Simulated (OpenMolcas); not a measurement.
**Tb³⁺ in CaF2: CASSCF levels and susceptibility**

Aim: the ligand-field states of Tb³⁺ in this surrounding, its lowest levels with spin-orbit coupling and its magnetic susceptibility.

Program: OpenMolcas 26.06. Level of theory: state-averaged CASSCF, spin-orbit coupling by RASSI with atomic mean-field integrals. These are calculated values, not measurements, unless marked.

## (1) The system

```
Species                           : Tb³⁺ (terbium, Z = 65, 62 electrons)
Basis                             : ANO-RCC-VDZP [7s6p4d2f1g], 180 functions with the ligands
Scalar Hamiltonian                : DKH2, point nucleus
Inactive shells                   : 1s 2s 2p 3s 3p 3d 4s 4p 4d 5s 5p of the metal, and all ligand shells
Active space                      : 8 electrons in 7 orbitals (4f)
Some configurations of this space : 4f⁸
Orbitals                          : optimised for the highest spin of each parity, averaged over all roots
```

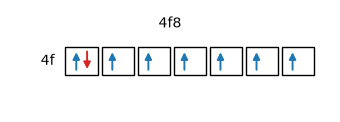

Occupation of the outer shells (arrows by Hund's rule).

Tb³⁺ is taken with its 8 nearest fluoride ions at 2.407 Å, on the cation site of CaF2 (a = 5.46294 Å). The rest of the host is ab initio model potentials to 7.6 Å and point charges beyond; the distance is set by hand, nothing relaxes, and no local charge compensation is placed. Ligand basis ANO-RCC-VDZP.

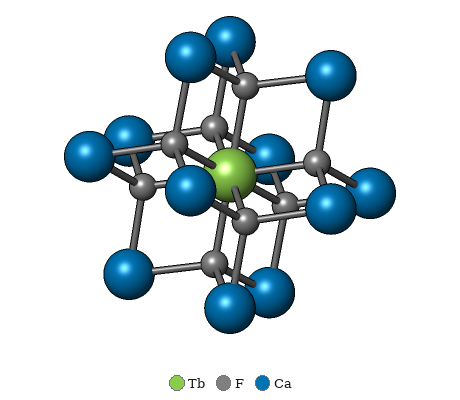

The cluster and the nearest host cations, which are model potentials (terbium green, fluorine grey, calcium blue); what lies farther out is not drawn.

```xyz
21

Tb    0.0000    0.0000    0.0000
F     1.3897    1.3897    1.3897
F     1.3897    1.3897   -1.3897
F     1.3897   -1.3897    1.3897
F     1.3897   -1.3897   -1.3897
F    -1.3897    1.3897    1.3897
F    -1.3897    1.3897   -1.3897
F    -1.3897   -1.3897    1.3897
F    -1.3897   -1.3897   -1.3897
Ca    0.0000    2.7315   -2.7315
Ca    0.0000   -2.7315    2.7315
Ca    0.0000    2.7315    2.7315
Ca    0.0000   -2.7315   -2.7315
Ca    2.7315   -2.7315    0.0000
Ca   -2.7315    2.7315    0.0000
Ca    2.7315    0.0000   -2.7315
Ca   -2.7315    0.0000    2.7315
Ca    2.7315    0.0000    2.7315
Ca   -2.7315    0.0000   -2.7315
Ca    2.7315    2.7315    0.0000
Ca   -2.7315   -2.7315    0.0000
```

The work runs as a chain of OpenMolcas steps in one folder; each step below is one input file. Labels, J, g values, rates, χT and fits are worked out afterwards by a script from the matrices that RASSI stores.

## (2) Basis and integrals

File a.inp:

```
&GATEWAY
Basis set
Tb.ANO-RCC-VDZP.
Tb1 0.0 0.0 0.0 Angstrom
End of basis
Basis set
F.ANO-RCC-VDZP.
L1 1.389682 1.389682 1.389682 Angstrom
L2 1.389682 1.389682 -1.389682 Angstrom
L3 1.389682 -1.389682 1.389682 Angstrom
L4 1.389682 -1.389682 -1.389682 Angstrom
End of basis
Basis set
Ca.EMB-AIMP.Pascual.0s.0s.ECP.CaF2.
PseudoCharge
* 21 symmetry-unique lattice sites within 7.6 angstrom
End of basis
Basis set
F.EMB-AIMP.Pascual.0s.0s.ECP.CaF2.
PseudoCharge
* 40 symmetry-unique lattice sites within 7.6 angstrom
End of basis
Symmetry
XYZ
AngMom=0.0 0.0 0.0
AMFI
RICD
XField
1348 Angstrom 0
* Evjen-weighted lattice charges
&SEWARD
```

On the command line:

```sh
> OMP_NUM_THREADS=1 MOLCAS_MEM=2457 MOLCAS_PROJECT=a pymolcas a.inp > a.log
```

The log of the run:

```text
Basis set label: TB.ANO-RCC...7S6P4D2F1G.

      Electronic valence basis set:
      ------------------
      Associated Effective Charge  65.000000 au
      Associated Actual Charge     65.000000 au
      Nuclear Model: Point charge

      Shell  nPrim  nBasis  Cartesian Spherical Contaminant
         s      25       7        X
         p      22       6        X
         d      15       4                 X
         f      11       2                 X
         g       4       1                 X
                  Relativistic Douglas-Kroll-Hess integrals:
                    - DKH order of Hamiltonian: 2
                    - DKH order of Properties : 0
                  Atomic mean-field integrals
```

## (3) Reference wave functions, septets, 7 roots

File a.inp:

```
&RASSCF
FileOrb=start.orb
Symmetry=1
Spin=7
nActEl=8 0 0
Inactive=35 32
Ras2=0 7
CIRoot=7 7 1
SDav=7
CIMx=300
Iter=150 100
PrWF=0.3
OrbListing=Nothing
MaxOrb=0
LevShft=1.0
>>> COPY $Project.JobIph JOB001
```

On the command line:

```sh
> OMP_NUM_THREADS=1 MOLCAS_MEM=2457 MOLCAS_PROJECT=a pymolcas a.inp > a.log
```

start.orb holds start orbitals that the driver prepared beforehand, or those of the step before.

The log of the run:

```text
Wave function specifications:
      -----------------------------

      Number of closed shell electrons         134
      Number of electrons in active shells       8
      Max number of holes in RAS1 space          0
      Max nr of electrons in RAS3 space          0
      Number of inactive orbitals               67
      Number of active orbitals                  7
      Number of secondary orbitals             106
      Spin quantum number                      3.0
      State symmetry                             1
Orbital specifications:
      -----------------------

      Symmetry species                           1   2
                                                ag  au
      Frozen orbitals                            0   0
      Inactive orbitals                         35  32
      Active orbitals                            0   7
      RAS1 orbitals                              0   0
      RAS2 orbitals                              0   7
      RAS3 orbitals                              0   0
      Secondary orbitals                        57  49
      Deleted orbitals                           0   0
      Number of basis functions                 92  88
      Number of CSFs                             7
      Number of root(s) required                 7
      Iter CI   SX   CI       RASSCF       Energy    max ROT     max BLB   max BLB  Level Ln srch  Step   QN
          iter iter root      energy       change     param      element    value   shift minimum  type update
 Nr of preliminary CI iterations:   1
      Total energies have been shifted. Add               -12000.00 au
        1   1    9    0  -496.37665899    0.00E+00  -4.48E-02   14  53 2 -3.08E-01*  1.24   0.00    SX    NO
        2   1    9    0  -497.07416972   -6.98E-01* -1.87E-02    9  52 2 -1.02E-01*  0.75   0.00    SX    NO
        3   1    9    0  -497.17937602   -1.05E-01*  9.35E-03    9  52 2  3.56E-02*  0.77   0.00    SX    NO
        4   1    9    0  -497.20277247   -2.34E-02* -6.59E-03   38  45 2 -2.29E-02*  0.68   0.00    SX    NO
        5   1    8    0  -497.21044320   -7.67E-03* -5.73E-03    9  52 2  1.56E-02*  0.71   1.34    QN   YES
        6   1    8    0  -497.21394331   -3.50E-03*  8.28E-04   12  49 2 -3.44E-03*  0.67   1.09    QN   YES
        7   1    7    0  -497.21406842   -1.25E-04* -3.95E-04   12  49 2 -1.33E-03*  0.67   1.48    LS   YES
        8   1    7    0  -497.21408303   -1.46E-05*  4.13E-04   20  38 1  9.64E-04*  0.67   1.00    QN   YES
        9   1    7    0  -497.21410163   -1.86E-05* -2.15E-04   20  38 1  5.05E-04*  0.67   1.52    LS   YES
       10   1    6    0  -497.21410411   -2.48E-06*  1.20E-04   11  48 2  5.47E-04*  0.67   1.00    QN   YES
       11   1    6    0  -497.21410574   -1.64E-06* -7.12E-05   12  49 2  2.48E-04*  0.67   1.59    LS   YES
       12   1    6    0  -497.21410600   -2.56E-07*  2.21E-05   32  84 1 -9.00E-05   0.67   0.98    QN   YES
       13   1    5    0  -497.21410612   -1.18E-07*  1.19E-05   11  52 1 -2.30E-05   0.67   1.13    QN   YES
       14   1    5    0  -497.21410613   -1.41E-08* -6.75E-06   20  38 1  9.63E-06   0.67   1.15    QN   YES
       15   1    4    0  -497.21410613   -1.92E-09   1.15E-06   10  51 1  3.96E-06   0.67   1.20    QN   YES
      Convergence after 15 iterations
       16   1    4    0  -497.21410613   -2.04E-10   1.15E-06   10  36 1 -1.09E-06   0.67   1.20    QN   YES
      Natural orbitals and occupation numbers for root  1
      sym 2:   1.000000   1.000000   1.000000   2.000000   1.000000   1.000000   1.000000
      Natural orbitals and occupation numbers for root  2
      sym 2:   2.000000   1.000000   1.000000   1.000000   1.000000   1.000000   1.000000
      Natural orbitals and occupation numbers for root  3
      sym 2:   1.000000   1.000000   1.000000   1.000000   2.000000   1.000000   1.000000
::    RASSCF root number  1 Total energy: -12497.21469474
::    RASSCF root number  2 Total energy: -12497.21469474
::    RASSCF root number  3 Total energy: -12497.21469474
::    RASSCF root number  4 Total energy: -12497.21465204
::    RASSCF root number  5 Total energy: -12497.21465204
::    RASSCF root number  6 Total energy: -12497.21465204
::    RASSCF root number  7 Total energy: -12497.21070259
```

## (4) CASSCF: quintets, 140 roots

File a.inp:

```
&RASSCF
FileOrb=start.orb
Symmetry=1
Spin=5
nActEl=8 0 0
Inactive=35 32
Ras2=0 7
CIRoot=140 140 1
SDav=140
CIMx=300
Iter=150 100
PrWF=0.3
OrbListing=Nothing
MaxOrb=0
CIOnly
LevShft=1.0
>>> COPY $Project.JobIph JOB002
```

The log of the run:

```text
Wave function specifications:
      -----------------------------

      Number of closed shell electrons         134
      Number of electrons in active shells       8
      Max number of holes in RAS1 space          0
      Max nr of electrons in RAS3 space          0
      Number of inactive orbitals               67
      Number of active orbitals                  7
      Number of secondary orbitals             106
      Spin quantum number                      2.0
      State symmetry                             1
Orbital specifications:
      -----------------------

      Symmetry species                           1   2
                                                ag  au
      Frozen orbitals                            0   0
      Inactive orbitals                         35  32
      Active orbitals                            0   7
      RAS1 orbitals                              0   0
      RAS2 orbitals                              0   7
      RAS3 orbitals                              0   0
      Secondary orbitals                        57  49
      Deleted orbitals                           0   0
      Number of basis functions                 92  88
      Number of CSFs                           140
      Number of root(s) required               140
      Iter CI   SX   CI       RASSCF       Energy    max ROT     max BLB   max BLB  Level Ln srch  Step   QN
          iter iter root      energy       change     param      element    value   shift minimum  type update
 Nr of preliminary CI iterations:   1
        1   1    0    0-12496.98026701    0.00E+00   0.00E+00   34  41 2 -2.09E-02*  0.00   0.00    SX    NO
      Natural orbitals and occupation numbers for root  1
      sym 2:   1.075811   1.049228   1.267265   1.192081   1.171170   1.153244   1.091202
      Natural orbitals and occupation numbers for root  2
      sym 2:   1.252750   1.044540   1.080245   1.083439   1.154185   1.176053   1.208788
      Natural orbitals and occupation numbers for root  3
      sym 2:   1.104106   1.038941   1.061960   1.170264   1.171645   1.215654   1.237431
::    RASSCF root number  1 Total energy: -12497.09852321
::    RASSCF root number  2 Total energy: -12497.09852321
::    RASSCF root number  3 Total energy: -12497.09852320
::    RASSCF root number  4 Total energy: -12497.09843877
::    RASSCF root number  5 Total energy: -12497.09843877
::    RASSCF root number  6 Total energy: -12497.08266053
::    RASSCF root number  7 Total energy: -12497.08266053
::    RASSCF root number  8 Total energy: -12497.08264820
::    RASSCF root number  9 Total energy: -12497.08264820
::    RASSCF root number 10 Total energy: -12497.08264820
::    RASSCF root number 11 Total energy: -12497.08236492
::    RASSCF root number 12 Total energy: -12497.08236492
::    RASSCF root number 13 Total energy: -12497.08236492
::    RASSCF root number 14 Total energy: -12497.08209298
::    RASSCF root number 15 Total energy: -12497.08209298
::    RASSCF root number 16 Total energy: -12497.08209298
::    RASSCF root number 17 Total energy: -12497.08078520
::    RASSCF root number 18 Total energy: -12497.08059681
::    RASSCF root number 19 Total energy: -12497.08059681
::    RASSCF root number 20 Total energy: -12497.08059681
::    RASSCF root number 21 Total energy: -12497.08051085
::    RASSCF root number 22 Total energy: -12497.08051085
::    RASSCF root number 23 Total energy: -12497.07636843
::    RASSCF root number 24 Total energy: -12497.07571055
::    RASSCF root number 25 Total energy: -12497.07571055
::    RASSCF root number 26 Total energy: -12497.07571055
::    RASSCF root number 27 Total energy: -12497.07518316
::    RASSCF root number 28 Total energy: -12497.07518316
::    RASSCF root number 29 Total energy: -12497.07518316
::    RASSCF root number 30 Total energy: -12497.07516883
```

CIOnly: the orbitals of an earlier block are kept, and only the CI is solved.

## (5) CASSCF: triplets, 162 roots

File a.inp:

```
&RASSCF
FileOrb=start.orb
Symmetry=1
Spin=3
nActEl=8 0 0
Inactive=35 32
Ras2=0 7
CIRoot=162 162 1
SDav=588
CIMx=300
Iter=150 100
PrWF=0.3
OrbListing=Nothing
MaxOrb=0
CIOnly
LevShft=1.0
>>> COPY $Project.JobIph JOB003
```

On the command line:

```sh
> OMP_NUM_THREADS=1 MOLCAS_MEM=2457 MOLCAS_PROJECT=a pymolcas a.inp > a.log
```

The log of the run:

```text
Wave function specifications:
      -----------------------------

      Number of closed shell electrons         134
      Number of electrons in active shells       8
      Max number of holes in RAS1 space          0
      Max nr of electrons in RAS3 space          0
      Number of inactive orbitals               67
      Number of active orbitals                  7
      Number of secondary orbitals             106
      Spin quantum number                      1.0
      State symmetry                             1
Orbital specifications:
      -----------------------

      Symmetry species                           1   2
                                                ag  au
      Frozen orbitals                            0   0
      Inactive orbitals                         35  32
      Active orbitals                            0   7
      RAS1 orbitals                              0   0
      RAS2 orbitals                              0   7
      RAS3 orbitals                              0   0
      Secondary orbitals                        57  49
      Deleted orbitals                           0   0
      Number of basis functions                 92  88
      Number of CSFs                           588
      Number of root(s) required               162
      Iter CI   SX   CI       RASSCF       Energy    max ROT     max BLB   max BLB  Level Ln srch  Step   QN
          iter iter root      energy       change     param      element    value   shift minimum  type update
 Nr of preliminary CI iterations:   1
        1   1    0    0-12496.97248341    0.00E+00   0.00E+00   38  45 2 -2.17E-02*  0.00   0.00    SX    NO
      Natural orbitals and occupation numbers for root  1
      sym 2:   1.096012   1.009982   1.235395   1.108974   1.105327   1.232047   1.212263
      Natural orbitals and occupation numbers for root  2
      sym 2:   1.097890   1.010241   1.225798   1.111301   1.101073   1.216743   1.236953
      Natural orbitals and occupation numbers for root  3
      sym 2:   1.096727   1.010070   1.228881   1.110228   1.103301   1.213929   1.236864
::    RASSCF root number  1 Total energy: -12497.00085401
::    RASSCF root number  2 Total energy: -12497.00085401
::    RASSCF root number  3 Total energy: -12497.00085401
::    RASSCF root number  4 Total energy: -12496.99592971
::    RASSCF root number  5 Total energy: -12496.99592971
::    RASSCF root number  6 Total energy: -12496.99592971
::    RASSCF root number  7 Total energy: -12496.99571214
::    RASSCF root number  8 Total energy: -12496.99571214
::    RASSCF root number  9 Total energy: -12496.99571214
::    RASSCF root number 10 Total energy: -12496.99558735
::    RASSCF root number 11 Total energy: -12496.99558735
::    RASSCF root number 12 Total energy: -12496.99545657
::    RASSCF root number 13 Total energy: -12496.99545657
::    RASSCF root number 14 Total energy: -12496.99545657
::    RASSCF root number 15 Total energy: -12496.99495289
::    RASSCF root number 16 Total energy: -12496.99495289
::    RASSCF root number 17 Total energy: -12496.99495289
::    RASSCF root number 18 Total energy: -12496.99476529
::    RASSCF root number 19 Total energy: -12496.99460030
::    RASSCF root number 20 Total energy: -12496.99460029
::    RASSCF root number 21 Total energy: -12496.99460029
::    RASSCF root number 22 Total energy: -12496.99441959
::    RASSCF root number 23 Total energy: -12496.99441959
::    RASSCF root number 24 Total energy: -12496.99431228
::    RASSCF root number 25 Total energy: -12496.99431228
::    RASSCF root number 26 Total energy: -12496.99431228
::    RASSCF root number 27 Total energy: -12496.99116290
::    RASSCF root number 28 Total energy: -12496.99116290
::    RASSCF root number 29 Total energy: -12496.99116290
::    RASSCF root number 30 Total energy: -12496.99116104
```

CIOnly: the orbitals of an earlier block are kept, and only the CI is solved.

[end of part 1 of 2]

Cost: the OpenMolcas run behind this (21 atoms in its input) took 1.9 min of wall time on one thread of Arm Neoverse V1. The machine was shared with other jobs, which can slow a run.
